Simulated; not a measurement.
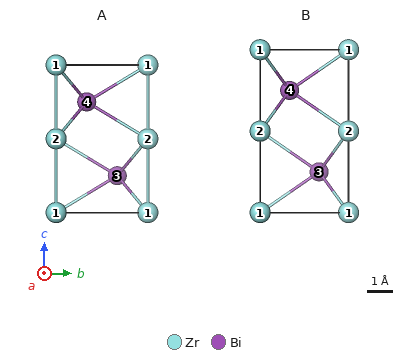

Two geometries of a crystal of ZrBi (built on the NiAs type), drawn at one scale. One is the start of a relaxation, the other its converged end. Style: ball-and-stick. Shown: the cell of the calculation, along the a axis.

These are results of DFT PBEsol, scalar-relativistic, plane waves, PAW, not measurements. Set-up: plane-wave cutoff 420 eV; k-point mesh 8 × 8 × 6; occupations gaussian; smearing width 0.05 eV; no spin polarisation; cell and atoms relaxed; force threshold 0.01 eV/Å; at most 60 steps.

Q: Which of the two is the end point?

A: Structure B is the relaxed one. The atoms keep their places relative to the cell (all moves are under 0.005 Å). The drawn cell changes as follows: a = b 4.404 → 4.247 Å (−3.6 %), c 6.138 → 6.775 Å (+10.4 %); the volume changes by +2.6 %. Among the contacts that change: Zr1–Zr2 3.069 → 3.388 Å, Zr1–Bi3 2.970 → 2.980 Å. Bond angles that change, for instance: Zr1–Bi3–Zr2 62.2° → 69.3°, Bi3–Zr1–Bi3 95.7° → 90.9°, Bi3–Zr1–Bi4 84.3° → 89.1°. The space group stays P6_3/mmc (No. 194). After 6 accepted moves (8 points after the start) the energy has fallen by 0.230 eV per cell of the calculation. All forces vanish by symmetry, so only the cell relaxes. The pressure goes from 4.13 to 0.00 GPa. The SCF was repeated twice at an unchanged geometry on a basis and grid sized afresh for the cell, which shifted the energy by 1.5 meV per cell of the calculation at most.

Cost: the PBEsol cell relaxation behind this (4 atoms in its input) took 41 s on 4 threads of Arm Neoverse N1. The command was `dft run input.yaml --threads 4 --pin off --max-ram 4096MiB --backend cpu --events-out ev --progress --plain --runs-dir out`. The host was shared, and the program was a development build.
